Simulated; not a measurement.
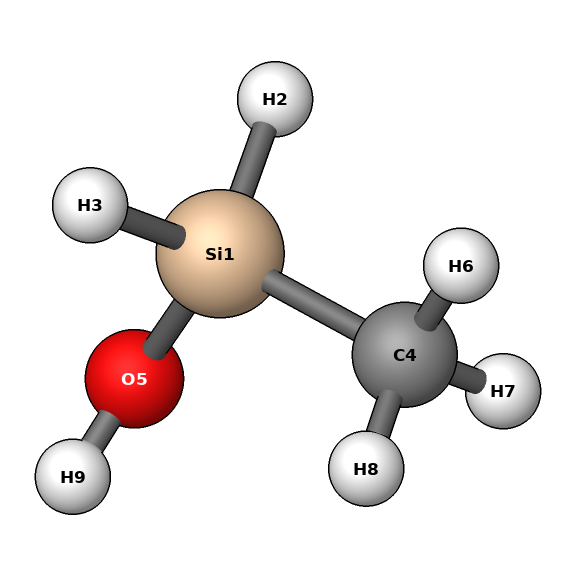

The questions are on Mulliken charges. Computed geometry: PBE0-D4/def2-TZVP optimisation. Method: RKS PBE0-D4/def2-TZVP.

> Which atom carries the highest charge (most positive or least negative)?

Si1 (0.41 e).

> And the lowest?

O5 (−0.53 e).

List the Mulliken charges.

| atom | value (e) |
| --- | --- |
| Si1 | 0.41 |
| H2 | −0.04 |
| H3 | −0.06 |
| C4 | −0.50 |
| O5 | −0.53 |
| H6 | 0.14 |
| H7 | 0.14 |
| H8 | 0.13 |
| H9 | 0.32 |

Mulliken values depend strongly on the basis set and can even reverse the polarity of a bond.

Timing: a run of the PBE0-D4/def2-TZVP relaxation behind this (9 atoms in its input) needed 2.8 s on 8 threads of Arm Neoverse V2. The host was shared, so the time is rough. The program was a development build.
